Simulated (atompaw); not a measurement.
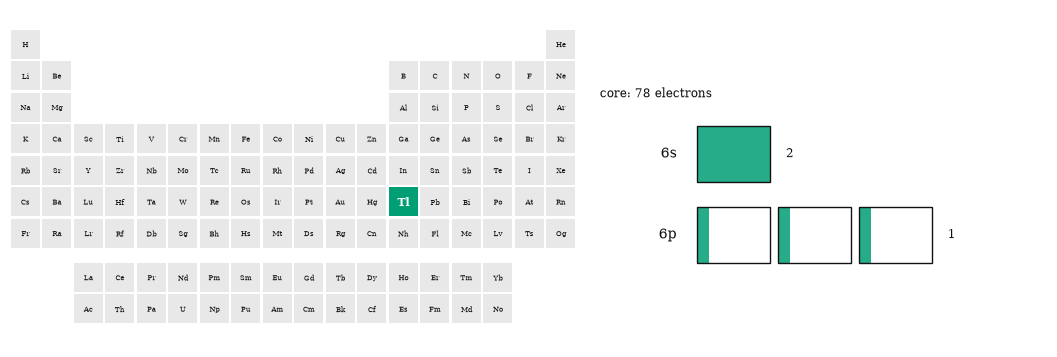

Figure 1. Left, the place of thallium in the periodic table; right, the valence shells of the reference configuration: a box for each of the 2l + 1 orbitals, shaded by the share of the shell that is filled, with the electron count at the right.

# Tl: pseudopotential generation

- system: thallium (Tl, Z = 81), core [Xe] 4f14 5d10, reference valence 6s2 6p1, valence charge 3.
- method: PAW (atompaw) potential, PBE, scalar-relativistic, made with atompaw 4.2.0.5

The input:
```
Tl 81
GGA-PBE scalarrelativistic loggrid 2001 logderivrange -3 5 201
6 6 5 4 0 0
6 1 1
0 0 0
c
c
c
c
c
v
c
c
c
c
v
c
c
c
c
2
2.60 2.05 1.95 1.65
y
4.05
n
y
0.65
n
y
-0.15
n
custom rrkj gramschmidtortho gaussian
3 -0.5 vpsmatchnc
1.55
2.60
2.30
2.60
2.60
```

The lines that ask for output files, and the closing END, are left off the end of the input.

Launched with:
```bash
atompaw < Tl.input > Tl.log
```

Log:
```
 Completed calculations for Tl (AE)

 Exchange-correlation type: GGA, Perdew-Burke-Ernzerhof

 Radial integration grid is logarithmic
 r0 =   8.4913029E-05 h =   6.8779554E-03   n =      2001 rmax =   8.0000000E+01

 Scalar relativistic calculation

 AEatom converged in  39 iterations
   nz     =  81.00
   delta  =       2.329153023496E-15

 All Electron Orbital energies:
  n  l      occupancy      energy
  1  0      2.0000000E+00 -6.2943339E+03
  2  0      2.0000000E+00 -1.1206767E+03
  3  0      2.0000000E+00 -2.6749666E+02
  4  0      2.0000000E+00 -5.9704423E+01
  5  0      2.0000000E+00 -9.6283860E+00
  6  0      2.0000000E+00 -7.0163603E-01
  2  1      6.0000000E+00 -9.6367544E+02
  3  1      6.0000000E+00 -2.2232072E+02
  4  1      6.0000000E+00 -4.4899984E+01
  5  1      6.0000000E+00 -5.5930337E+00
  6  1      1.0000000E+00 -1.7422399E-01
  3  2      1.0000000E+01 -1.7557695E+02
  4  2      1.0000000E+01 -2.7563630E+01
  5  2      1.0000000E+01 -1.1381919E+00
  4  3      1.4000000E+01 -8.3806742E+00

 Total energy
   Total                    :   -40491.89238881840720

 ---
 Completed calculations for Tl (SC)

 Exchange-correlation type: GGA, Perdew-Burke-Ernzerhof

 Radial integration grid is logarithmic
 r0 =   8.4913029E-05 h =   6.8779554E-03   n =      2001 rmax =   8.0000000E+01

 Scalar relativistic calculation

 SCatom converged in   5 iterations
   nz     =  81.00
   delta  =       1.862236836027E-15

 Valence Electron Orbital energies:
  n  l      occupancy      energy
   6  0      2.0000000E+00 -7.0163603E-01
   6  1      1.0000000E+00 -1.7422398E-01

 Total energy
   Total                    :   -40491.89238882109930
   Valence                  :     -758.53059362343436

 PAW parameters:
       lmax =            2
         rc =    2.6032829261692578
        irc =         1503
   rc_shape =    2.0604290484356809
    rc_vloc =    1.9501148398514996
    rc_core =    1.6533598986229177
   Vloc: VPS match (norm-conservation) with l= 3;e=  -5.0000E-01
   Projector type: RRKJ pseudization + Gram-Schmidt ortho.
   Gaussian compensation charge shape with gausstol =   1.0000E-04

 Number of basis functions     5
 No.   n  nodes  l      Energy         Cp coeff         Occ
  1    6    5    0   -0.7016360E+00  0.1000000E+01  0.2000000E+01
  2  999    6    0    0.4050000E+01  0.8019533E+00  0.0000000E+00
  3    6    4    1   -0.1742240E+00  0.1000000E+01  0.1000000E+01
  4  999    5    1    0.6500000E+00 -0.7120741E-02  0.0000000E+00
  5  999    3    2   -0.1500000E+00  0.1000000E+01  0.0000000E+00

 Eigenvalues of overlap operator (in the basis of projectors):
    1       -8.71642521E+03
    2       -1.25286871E-01
    3        2.15742448E+00
    4        5.59993881E+00
    5        2.56350806E+02

The overlap operator has at least one negative eigenvalue!
It might be not positive definite...
Program is stopping.
This probably means that your projectors are too similar
or that your PAW basis is incomplete.
Advice: try to change your input parameters (f.i. : reference energies).
```

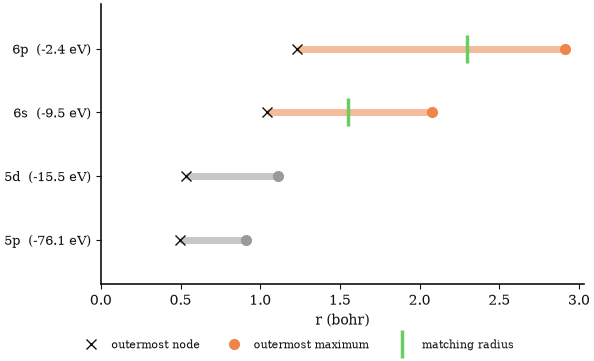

Figure 2. Outer shells of the all-electron reference atom: each bar runs from the outermost node (or the nucleus) to the outermost maximum of u(r); the tick is the radius chosen for the pseudo-wave. Shells without a tick have no pseudo-wave of their own. Levels, nodes and maxima are from ld1.x, scalar-relativistic.

- Radii against the shells: 6s: 1.55 bohr, between node and maximum; 6p: 2.30 bohr, between node and maximum.

What the run reported:

```tsv
quantity	value
outcome	ended with an error
hardware	1 CPU thread, shared host
wall time	9.3 s
```

Diagnosis:

The generator stopped with the message “atompaw: The overlap operator has at least one negative eigenvalue!”. In words: the overlap operator built from these waves and projectors is not positive definite.
